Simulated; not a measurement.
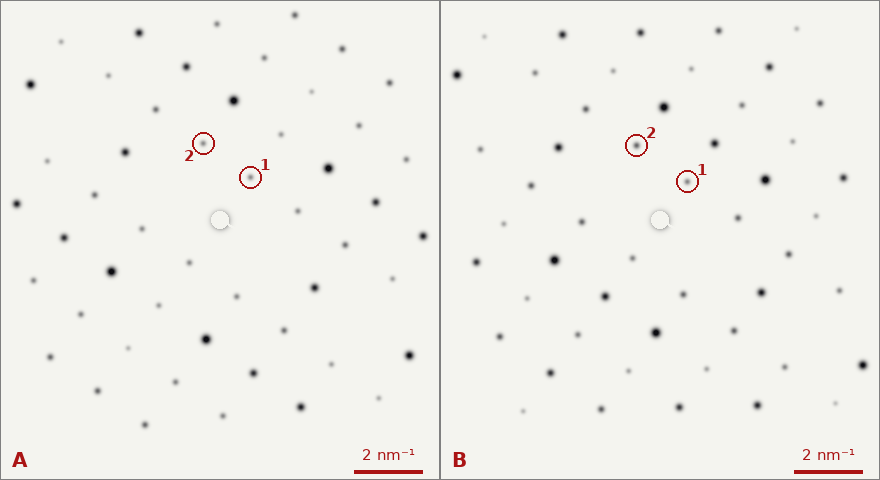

Kinematic electron diffraction patterns (200 kV, B = 0.5 Å², same scale) along [010] of the run's own cell, for the start and the end of one relaxation of Cu2HgCl3 with DFT, PAW plane waves, r2scan. k mesh 4×4×4. The start is a generated model structure, and the relaxation ends in the nearest stationary point of its symmetry, not necessarily the ground state. Spot 1 is -1 0 0 and spot 2 is -1 0 1 in both.

Start structure:

```yaml
crystal:
  lattice:
    - [4.58858, 5.74259, 0.00000]
    - [4.58858, -5.74259, 0.00000]
    - [0.00000, 0.00000, -5.40538]
  atoms:
    - { symbol: Hg, position: [0.68460, 0.31540, 0.75000] }
    - { symbol: Hg, position: [0.31540, 0.68460, 0.25000] }
    - { symbol: Cu, position: [0.83580, 0.83580, 0.00000] }
    - { symbol: Cu, position: [0.16420, 0.16420, 0.50000] }
    - { symbol: Cu, position: [0.16420, 0.16420, 0.00000] }
    - { symbol: Cu, position: [0.83580, 0.83580, 0.50000] }
    - { symbol: Cl, position: [0.11330, 0.88670, 0.75000] }
    - { symbol: Cl, position: [0.88670, 0.11330, 0.25000] }
    - { symbol: Cl, position: [0.59920, 0.83100, 0.75000] }
    - { symbol: Cl, position: [0.40080, 0.16900, 0.25000] }
    - { symbol: Cl, position: [0.83100, 0.59920, 0.25000] }
    - { symbol: Cl, position: [0.16900, 0.40080, 0.75000] }
```

Which pattern belongs to the start structure, and which to the relaxed one?

B is the start: its cell gives d(1) = 7.170 Å, d(2) = 4.316 Å and an angle of 53.0°. A is the relaxed structure, with d(1) = 6.415 Å (-10.5 %), d(2) = 4.298 Å (-0.4 %) and 47.9°.

Name reflections whose intensity changes strongly on relaxation.

2 0 0 goes from 42 to 1.9 % of the strongest spot; 2 0 -2 goes from 1.3 to 31 % of the strongest spot; 1 0 1 goes from 9.1 to 3.3 % of the strongest spot.

Summarise the relaxation behind the change.

The volume changed by -9.9 % to 21.39 Å³ an atom; with the mean shift removed, the atoms moved by up to 0.89 Å relative to the cell (Hg most); the space group stayed Cmcm (No. 63); the free energy fell by 100 meV an atom. Relaxed cell: a = 6.908 Å, b = 6.908 Å, c = 5.791 Å, α = 90.00°, β = 90.00°, γ = 111.79°.

The run behind this (12 atoms in its input) took 24 min of wall time on 2 threads of Arm Neoverse N1, with a peak memory of 1.4 GiB. Launch command: `dft run input.yaml --threads 2 --pin off --max-ram 2560MiB --backend cpu --events-out ev --progress --plain --runs-dir out`. The host was shared, and the program was a development build.
